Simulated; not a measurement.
## Electronic structure of C5H9BOSi (SMILES COB1C=CC=C1[SiH3]) in real space

```xyz
17

C    -0.5994   -2.2217    0.8753
C    -2.8081    0.3068   -1.1573
C    -2.3252    1.4732   -1.6550
C    -0.8721    1.6557   -1.3307
C    -0.3267    0.6294   -0.6077
B    -1.5725   -0.3711   -0.4242
O    -1.6611   -1.5650    0.2040
Si    1.4612    0.6289   -0.0884
H    -0.4151   -3.2013    0.3888
H    -0.8987   -2.4060    1.9272
H     0.3423   -1.6346    0.8680
H    -3.8464   -0.0346   -1.2734
H    -2.8877    2.2263   -2.2318
H    -0.3245    2.5555   -1.6654
H     1.6125    0.5683    1.4131
H     2.2062   -0.5658   -0.6346
H     2.1420    1.8794   -0.5834
```

Geometry: PBE-D3(BJ)/def2-SVP.

Computed with isolated molecule in a Gaussian basis; Kohn-Sham density functional theory, functional PBE0.

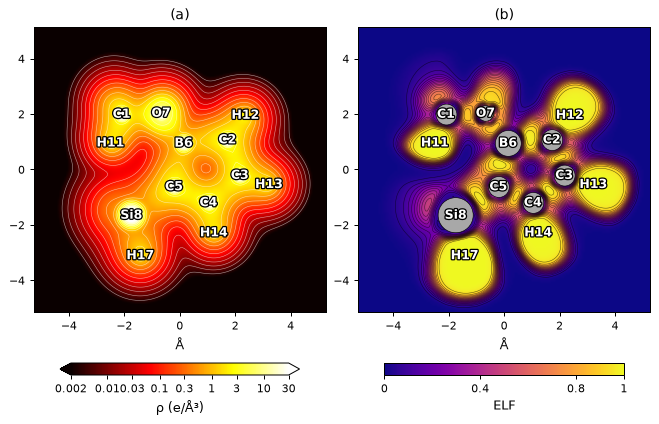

Figure 1. (a) total electron density; (b) ELF on the plane of atoms C2, B6 and O7. Grey discs cover the atomic cores in the ELF map.

Interpret the plot.

The section cuts through C, B, O, Si and H sites.
B–O (1.35 Å): ρ at the midpoint is about 2.1 e/Å³; the ELF peaks at about 0.90 between the atoms, as expected for a short, strongly polar bond.
C–C (1.36 Å): the density is about 2.2 e/Å³ at the midpoint; the ELF peaks at about 0.95 between the atoms, as expected for a covalent bond.
C–O (1.42 Å): ρ is about 2 e/Å³ halfway, with its minimum of 1.7 e/Å³ about 0.5 Å from C; the ELF peaks at about 0.90 between the atoms; a polar covalent bond.
C–B (1.59 Å): ρ is about 1.4 e/Å³ halfway; the ELF peaks at about 1 between the atoms: localised, covalent bonding.
C–Si (1.86 Å): the density is about 0.95 e/Å³ at the midpoint; the ELF peaks at about 0.95 between the atoms (a shared electron pair).
The ELF also peaks beside O7, away from the bonds: lone-pair regions.

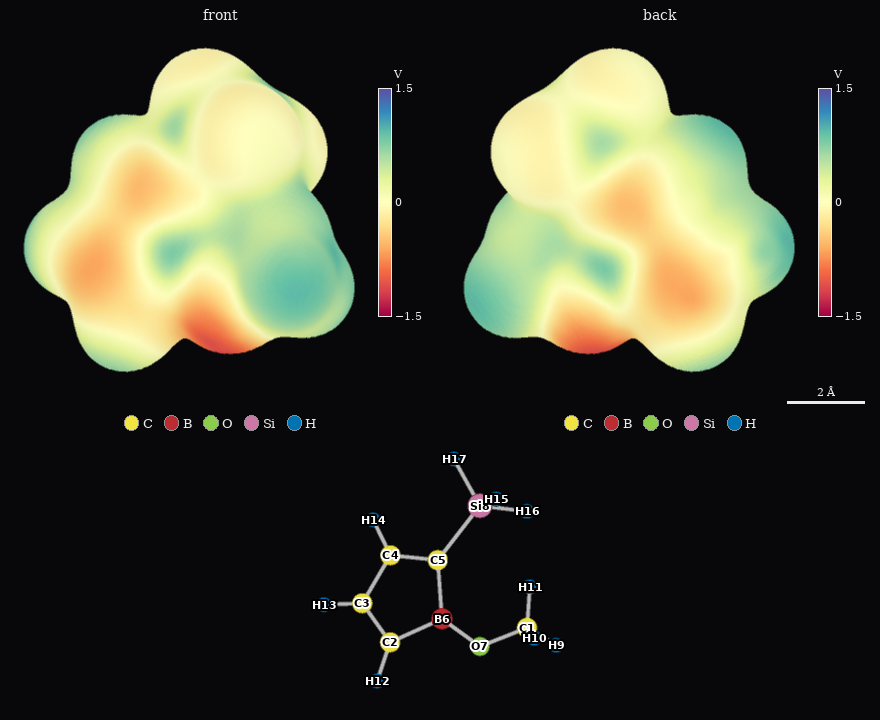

Figure 2. The molecular electrostatic potential painted on the density surface at 0.002 e/bohr³, seen from the front and from behind; the colour scale runs from red (negative) to blue (positive). The bare structure is drawn below in the same view.

Which sites attract a positive test charge, and which a negative one?

A positive charge is drawn to the negative regions and a negative charge to the positive ones. The most negative region (about −1.1 V) lies over O7, the most positive (about +0.9 V) over the C and H atoms. O7 is a likely acceptor of a hydrogen bond.

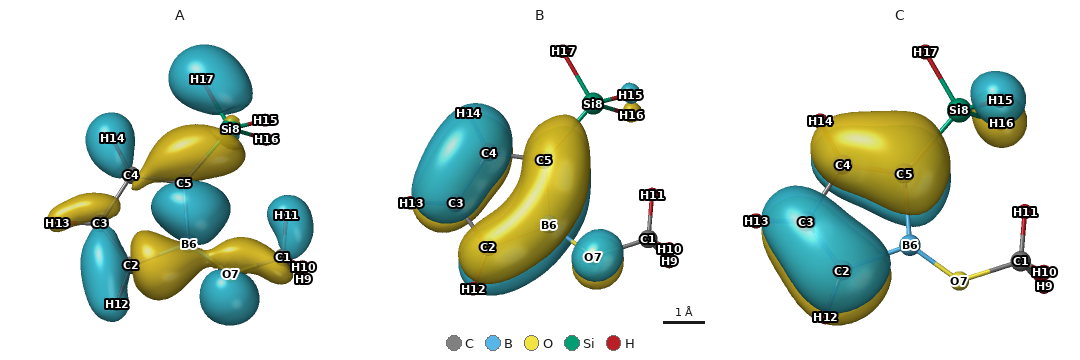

Figure 3. Three frontier orbitals at ±0.08 Å⁻³ᐟ² (yellow and cyan are the two phases), in no order.

Which picture is the HOMO−1, the HOMO and the LUMO?

A is the HOMO−1 (−8.21 eV). It lies mainly on C5 (about 25 %), O7 (about 15 %), B6 (about 15 %), C2 (about 15 %), Si8 (about 10 %) and H17 (about 5 %). C is the HOMO (−6.63 eV). By Hirshfeld shares it lies mainly on C2 (about 25 %), C5 (about 25 %), C3 (about 15 %) and C4 (about 15 %). B is the LUMO (−2.44 eV). Its weight (Hirshfeld) is mainly on B6 (about 20 %), C4 (about 20 %), C2 (about 15 %), C3 (about 15 %), C5 (about 15 %) and O7 (about 5 %).

What is the HOMO–LUMO gap?

4.19 eV between the orbital energies.

Cost: the run behind this (17 atoms in its input) took 15 s (wall time) on 2 threads of Arm Neoverse V1. Command: `dft run input.yaml --threads 2 --pin off --max-ram 5220MiB --events-out events.jsonl --progress --plain --runs-dir runs`. The host was shared, so the time is rough. The program was a development build.
